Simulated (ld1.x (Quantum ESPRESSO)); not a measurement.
## Ra: pseudopotential generation

- system: radium (Ra, Z = 88), core [Xe] 4f14 5d10 6s2, reference valence 6p6 6d0 7s2 7p0, valence charge 8.
- method: PAW potential, PBE, fully relativistic, made with ld1.x (Quantum ESPRESSO) 7.5

## Input
```
 &input
   title='Ra', zed=88., rel=2, dft='PBE', iswitch=3,
   config='[Rn] 6d0 7s2 7p0', rel_dist='average',
   nld=5, rlderiv=5.15, eminld=-3.0, emaxld=5.0, deld=0.02
 /
 &inputp
   pseudotype=3, lpaw=.true., tm=.true., lloc=-2, rcloc=3.45,
   nlcc=.true., new_core_ps=.true., rcore=0.85,
   which_augfun='BESSEL', rmatch_augfun=0.65,
   file_pseudopw='Ra.UPF', file_wfcaegen='ae.wfc', file_wfcncgen='nc.wfc', file_beta='beta', file_chi='chi', file_wfcusgen='us.wfc'
 /
6
7S  1  0   2.00   0.00  3.75  4.75  0.0
7S  1  0   0.00   3.15  3.75  4.75  0.0
6P  2  1   6.00   0.00  0.70  0.90  0.0
7P  3  1   0.00   0.00  0.70  0.90  0.0
6D  3  2   0.00   0.00  2.65  3.35  0.0
6D  3  2   0.00   0.75  2.65  3.35  0.0
 &test
   configts(1)='6p6 6d0 7s2 7p0'
 /
```

Hardware: 1 CPU thread, shared host.

Command:
```bash
ld1.x < Ra.in > Ra.out
```

## The program's output
```
     Program LD1 v.7.5
 classical turning point too close to mesh           7           0          -1
 classical turning point too close to mesh           7           1           1
 classical turning point too close to mesh           7           1          -2
     --------------------------- All-electron run ----------------------------

     Ra
     dirac relativistic calculation

     atomic number is 88.00
     dft =PBE   lsd =0 sic =0 latt =0  beta=0.20 tr2=1.0E-14
     Exchange-correlation= PBE
                           (   1   4   3   4   0   0   0)
     mesh =1287 r(mesh) =  99.25211 a.u. xmin = -7.00 dx = 0.01250
     1 Ry =  13.60569312 eV, c = 137.03599908

     n l j   nl                  e(Ry)          e(Ha)          e(eV)
     Spin orbit split results
     1 0 0.5 1S 1( 2.00)     -7645.5632     -3822.7816   -104023.1867
     2 0 0.5 2S 1( 2.00)     -1403.5531      -701.7766    -19096.3134
     2 1 0.5 2P 1( 2.00)     -1351.0913      -675.5456    -18382.5332
     2 1 1.5 2P 1( 4.00)     -1124.9593      -562.4797    -15305.8511
     3 0 0.5 3S 1( 2.00)      -348.0662      -174.0331     -4735.6818
     3 1 0.5 3P 1( 2.00)      -324.3299      -162.1650     -4412.7335
     3 1 1.5 3P 1( 4.00)      -272.8525      -136.4263     -3712.3477
     4 0 0.5 4S 1( 2.00)       -85.3707       -42.6853     -1161.5270
     4 1 0.5 4P 1( 2.00)       -74.8416       -37.4208     -1018.2721
     4 1 1.5 4P 1( 4.00)       -61.7373       -30.8687      -839.9790
     3 2 1.5 3D 1( 4.00)      -234.7898      -117.3949     -3194.4777
     3 2 2.5 3D 1( 6.00)      -224.1212      -112.0606     -3049.3248
     5 0 0.5 5S 1( 2.00)       -17.7355        -8.8678      -241.3039
     5 1 0.5 5P 1( 2.00)       -13.8265        -6.9133      -188.1197
     5 1 1.5 5P 1( 4.00)       -10.9537        -5.4768      -149.0326
     4 2 1.5 4D 1( 4.00)       -44.8299       -22.4150      -609.9421
     4 2 2.5 4D 1( 6.00)       -42.3972       -21.1986      -576.8431
     6 0 0.5 6S 1( 2.00)        -2.5531        -1.2765       -34.7365
     5 2 1.5 5D 1( 4.00)        -5.2979        -2.6489       -72.0812
     5 2 2.5 5D 1( 6.00)        -4.8903        -2.4451       -66.5359
     4 3 2.5 4F 1( 6.00)       -20.2684       -10.1342      -275.7661
     4 3 3.5 4F 1( 8.00)       -19.6636        -9.8318      -267.5371
     6 1 0.5 6P 1( 2.00)        -1.5224        -0.7612       -20.7133
     6 1 1.5 6P 1( 4.00)        -1.1091        -0.5546       -15.0901
     6 2 1.5 6D 1( 0.00)        -0.1066        -0.0533        -1.4501
     6 2 2.5 6D 1( 0.00)        -0.0895        -0.0447        -1.2173
     7 0 0.5 7S 1( 2.00)        -0.2411        -0.1206        -3.2809
     7 1 0.5 7P 1( 0.00)        -0.0950        -0.0475        -1.2925
     7 1 1.5 7P 1( 0.00)        -0.0675        -0.0338        -0.9187
     Averaged results
     1 0     1S 1( 2.00)     -7645.5632     -3822.7816   -104023.1867
     2 0     2S 1( 2.00)     -1403.5531      -701.7766    -19096.3134
     2 1     2P 1( 6.00)     -1200.3366      -600.1683    -16331.4118
     3 0     3S 1( 2.00)      -348.0662      -174.0331     -4735.6818
     3 1     3P 1( 6.00)      -290.0117      -145.0058     -3945.8096
     4 0     4S 1( 2.00)       -85.3707       -42.6853     -1161.5270
     4 1     4P 1( 6.00)       -66.1054       -33.0527      -899.4100
     3 2     3D 1(10.00)      -228.3887      -114.1943     -3107.3860
     5 0     5S 1( 2.00)       -17.7355        -8.8678      -241.3039
     5 1     5P 1( 6.00)       -11.9113        -5.9557      -162.0616
     4 2     4D 1(10.00)       -43.3703       -21.6851      -590.0827
     6 0     6S 1( 2.00)        -2.5531        -1.2765       -34.7365
     5 2     5D 1(10.00)        -5.0533        -2.5267       -68.7540
     4 3     4F 1(14.00)       -19.9228        -9.9614      -271.0638
     6 1     6P 1( 6.00)        -1.2469        -0.6234       -16.9645
     6 2     6D 1( 0.00)        -0.0963        -0.0482        -1.3104
     7 0     7S 1( 2.00)        -0.2411        -0.1206        -3.2809
     7 1     7P 1( 0.00)        -0.0767        -0.0383        -1.0433

     final scf error:  3.3E-15 reached in  35 iterations

     Etot =  -50100.564809 Ry,  -25050.282404 Ha, -681652.910075 eV

     Ekin =   60102.276610 Ry,   30051.138305 Ha,  817733.131548 eV
     Encl = -128222.056282 Ry,  -64111.028141 Ha,-1744549.949368 eV
     Eh   =   18902.646196 Ry,    9451.323098 Ha,  257183.603362 eV
     Exc  =    -883.431333 Ry,    -441.715667 Ha,  -12019.695617 eV

     normalization and overlap integrals

     s(1S/1S) =  1.000000  <r> =   0.0145  <r2> =    0.0003  r(max) =   0.0087
     s(2S/2S) =  1.000000  <r> =   0.0604  <r2> =    0.0044  r(max) =   0.0516
     s(2P/2P) =  1.000000  <r> =   0.0492  <r2> =    0.0031  r(max) =   0.0382
     s(2P/2P) =  1.000000  <r> =   0.0589  <r2> =    0.0042  r(max) =   0.0461
     s(3S/3S) =  1.000000  <r> =   0.1571  <r2> =    0.0284  r(max) =   0.1455
     s(3P/3P) =  1.000000  <r> =   0.1480  <r2> =    0.0256  r(max) =   0.1350
     s(3P/3P) =  1.000000  <r> =   0.1655  <r2> =    0.0318  r(max) =   0.1530
     s(4S/4S) =  1.000000  <r> =   0.3436  <r2> =    0.1334  r(max) =   0.3280
     s(4P/4P) =  1.000000  <r> =   0.3429  <r2> =    0.1340  r(max) =   0.3239
     s(4P/4P) =  1.000000  <r> =   0.3786  <r2> =    0.1628  r(max) =   0.3580
     s(3D/3D) =  1.000000  <r> =   0.1431  <r2> =    0.0240  r(max) =   0.1177
     s(3D/3D) =  1.000000  <r> =   0.1484  <r2> =    0.0257  r(max) =   0.1222
     s(5S/5S) =  1.000000  <r> =   0.7323  <r2> =    0.5997  r(max) =   0.6857
     s(5P/5P) =  1.000000  <r> =   0.7682  <r2> =    0.6631  r(max) =   0.7119
     s(5P/5P) =  1.000000  <r> =   0.8495  <r2> =    0.8106  r(max) =   0.7868
     s(4D/4D) =  1.000000  <r> =   0.3779  <r2> =    0.1647  r(max) =   0.3448
     s(4D/4D) =  1.000000  <r> =   0.3888  <r2> =    0.1742  r(max) =   0.3535
     s(6S/6S) =  1.000000  <r> =   1.6778  <r2> =    3.1499  r(max) =   1.5260
     s(5D/5D) =  1.000000  <r> =   0.9793  <r2> =    1.0927  r(max) =   0.8695
     s(5D/5D) =  1.000000  <r> =   1.0103  <r2> =    1.1635  r(max) =   0.8915
     s(4F/4F) =  1.000000  <r> =   0.3850  <r2> =    0.1749  r(max) =   0.3081
     s(4F/4F) =  1.000000  <r> =   0.3907  <r2> =    0.1799  r(max) =   0.3120
     s(6P/6P) =  1.000000  <r> =   1.9165  <r2> =    4.1431  r(max) =   1.6865
     s(6P/6P) =  1.000000  <r> =   2.1767  <r2> =    5.3587  r(max) =   1.8873
     s(6D/6D) =  1.000000  <r> =   4.1549  <r2> =   20.9933  r(max) =   2.9232
     s(6D/6D) =  1.000000  <r> =   4.4370  <r2> =   23.9857  r(max) =   3.1508
     s(7S/7S) =  1.000000  <r> =   4.7447  <r2> =   25.4378  r(max) =   4.0966
     s(7P/7P) =  1.000000  <r> =   6.3010  <r2> =   45.3294  r(max) =   5.2602
     s(7P/7P) =  1.000000  <r> =   7.1650  <r2> =   58.6247  r(max) =   5.9606

     ------------------------ End of All-electron run ------------------------

     --------------------- Generating PAW atomic setup --------------------

      Generating local potential from pseudized AE potential:
      Matching radius rcloc =   3.4500
      Enforcing V''(0)=0 (lloc=-2)

      Local pseudo, rcloc= 3.482 Estimated cut-off energy=     2.80 Ry

      Computing core charge for nlcc:

       r > 0.86 : true rho core
      Core charge pseudized with two Bessel functions
      Integrated core pseudo-charge :  30.34

     Fully relativistic calculation: |psi|^2

     Wfc 7S LC norm =  0.99997456 SC norm =  0.00002474 missing  0.00000070
     Speed at rcutus      0.201 a.u.,  v/c =  0.001468,  (v/c)^2 =  0.00000215

     Wfc 6P LC norm =  0.99983511 SC norm =  0.00016488 missing  0.00000000
     Speed at rcutus      0.060 a.u.,  v/c =  0.000434,  (v/c)^2 =  0.00000019

     Wfc 6P LC norm =  0.99987207 SC norm =  0.00012792 missing  0.00000001
     Speed at rcutus      0.779 a.u.,  v/c =  0.005685,  (v/c)^2 =  0.00003232

     Wfc 7P LC norm =  0.99998652 SC norm =  0.00001341 missing  0.00000007
     Speed at rcutus      0.029 a.u.,  v/c =  0.000215,  (v/c)^2 =  0.00000005

     Wfc 7P LC norm =  0.99998938 SC norm =  0.00000934 missing  0.00000128
     Speed at rcutus      0.178 a.u.,  v/c =  0.001300,  (v/c)^2 =  0.00000169

     Wfc 6D LC norm =  0.99996495 SC norm =  0.00003504 missing  0.00000001
     Speed at rcutus      0.421 a.u.,  v/c =  0.003070,  (v/c)^2 =  0.00000943

     Wfc 6D LC norm =  0.99996957 SC norm =  0.00002919 missing  0.00000124
     Speed at rcutus      0.414 a.u.,  v/c =  0.003018,  (v/c)^2 =  0.00000911
      Wfc-us  7S rcutus= 4.700  Estimated cut-off energy=     5.70 Ry
      Wfc-us  7S rcutus= 4.700  Estimated cut-off energy=     3.57 Ry
      Wfc-us  6P rcutus= 0.903  Estimated cut-off energy=   144.38 Ry
      Wfc-us  6P rcutus= 0.903  Estimated cut-off energy=   120.57 Ry
      Wfc-us  7P rcutus= 0.903  Estimated cut-off energy=   150.32 Ry
      Wfc-us  7P rcutus= 0.903  Estimated cut-off energy=   123.86 Ry
      Wfc-us  6D rcutus= 3.312  Estimated cut-off energy=    10.21 Ry
      Wfc-us  6D rcutus= 3.312  Estimated cut-off energy=    10.15 Ry
      Wfc-us  6D rcutus= 3.312  Estimated cut-off energy=    13.91 Ry
      Wfc-us  6D rcutus= 3.312  Estimated cut-off energy=    13.26 Ry

     Required augmentation: BESSEL   radius:    0.650000
     Suggested rho cutoff for augmentation: 233.38 Ry

 %%%%%%%%%%%%%%%%%%%%%%%%%%%%%%%%%%%%%%%%%%%%%%%%%%%%%%%%%%%%%%%%%%%%%%%%%%%%%%
     Error in routine new_paw_hamiltonian (1):
     negative rho
 %%%%%%%%%%%%%%%%%%%%%%%%%%%%%%%%%%%%%%%%%%%%%%%%%%%%%%%%%%%%%%%%%%%%%%%%%%%%%%

     stopping ...
```

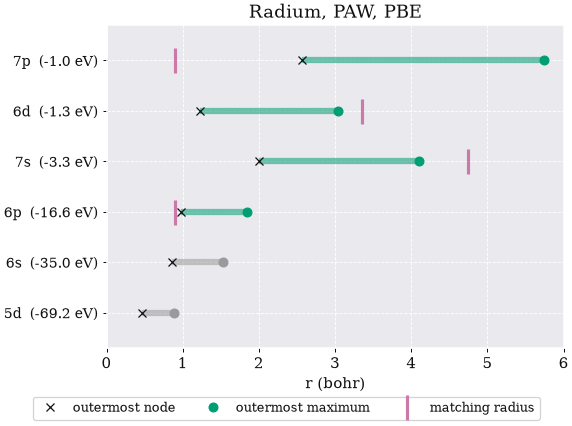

Figure 1. Outer shells of the all-electron reference atom: each bar runs from the outermost node (or the nucleus) to the outermost maximum of u(r); the tick is the radius chosen for the pseudo-wave. Shells without a tick have no pseudo-wave of their own. Levels, nodes and maxima are from ld1.x, scalar-relativistic.

- Radii against the shells: 6p: 0.90 bohr, inside the outermost node; 7s: 4.75 bohr, outside the maximum; 6d: 3.35 bohr, outside the maximum; 7p: 0.90 bohr, inside the outermost node.

## What the run reported

```tsv
quantity	value
outcome	ended with an error
wall time	1.4 s
```

## Diagnosis

The generator stopped with the message “new_paw_hamiltonian: negative rho”. In words: the spherical valence density built from the smooth waves and the augmentation charge turned negative at some radius. The 6p radius (0.900 bohr) lies inside the outermost all-electron node (0.978 bohr).
